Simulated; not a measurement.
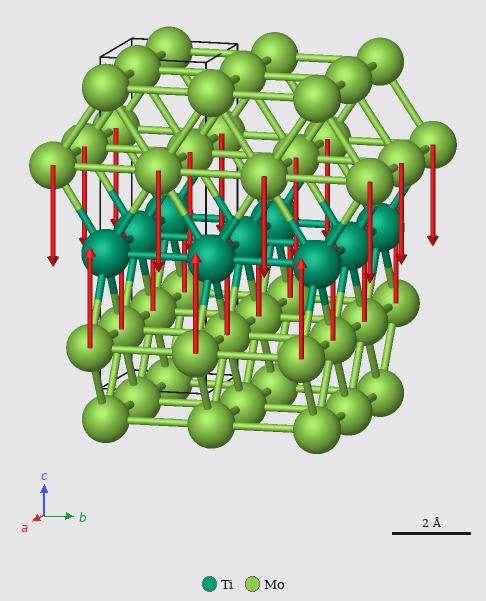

A relaxation of a crystal of TiMo3 (a generated structure, set up in P-4m2) (coarse preliminary run). The starting structure is drawn; red arrows show the displacements (the part carried along by the change of the cell is left out), magnified 30 times.

The picture is a ball-and-stick view of the cell of the calculation, repeated 3 × 3 × 1 with one cell outlined, seen slightly off an axis.

Level of theory: DFT PBE, scalar-relativistic, plane waves, PAW.

Input file:
```yaml
crystal:
  lattice:
    - [2.8502312663, 0.0, 0.0]
    - [0.0, 2.8502312663, 0.0]
    - [0.0, 0.0, 8.7095201783]
  atoms:
    - { symbol: Ti, position: [0.5, 0.5, 0.5] }
    - { symbol: Mo, position: [0.0, 0.5, 0.2428841697] }
    - { symbol: Mo, position: [0.5, 0.0, 0.7571158303] }
    - { symbol: Mo, position: [0.5, 0.5, 0.0] }
basis:
  ecutwfc: 420
kpoints:
  mp_grid: { grid: [6, 6, 2] }
hamiltonian:
  xc: pbe
scf:
  occupations: { method: gaussian, width: 0.1 }
  lower_state_search: "off"
output:
  forces: true
  stress: true
  eigenvalues: true
relax:
  adjacent_minimum: "off"
  f_tol: 0.04
  max_steps: 70
  cell: { stress_tol: 0.4 }
```

Run as
```bash
dft run input.yaml --threads 1 --pin off --max-ram 2560MiB --backend cpu --events-out ev --progress --plain --runs-dir out
```

**Atoms of which element are displaced furthest, and by how much?**

Molybdenum: up to 0.089 Å, against 0.000 Å for titanium.

**What did the optimiser do to the structure, and how much energy did it gain?**

The largest moves relative to the cell, 0.089 Å, are those of Mo2 and Mo3. Mo3 goes along −c. Ti stays in place. The volume changes by −4.2 %, with a = b 2.850 → 2.586 Å (−9.3 %), c 8.710 → 10.136 Å (+16.4 %). Near-neighbour distances that change, for instance: Mo2–Mo4 2.551 → 2.860 Å, Ti1–Ti1 2.850 → 2.586 Å, Mo2–Mo2 2.850 → 2.586 Å, Ti1–Mo2 2.654 → 2.830 Å. The space group stays P-4m2 (No. 115). Over 10 accepted moves (13 points after the start) the energy falls by 173 meV per atom. Largest force component: 0.52 eV/Å at the start, 0.001 eV/Å at the end. The pressure goes from −0.61 to 0.03 GPa. The line search rejected the trial step at point 2 of the run. The SCF was repeated twice at an unchanged geometry on a basis and grid sized afresh for the cell, which shifted the energy by 2.5 meV per atom at most.

Timing: the PBE cell relaxation behind this (4 atoms in its input) took 64 s on one thread of Arm Neoverse V1, with a peak memory of 0.33 GiB. The host was shared with other jobs. The program was a development build.
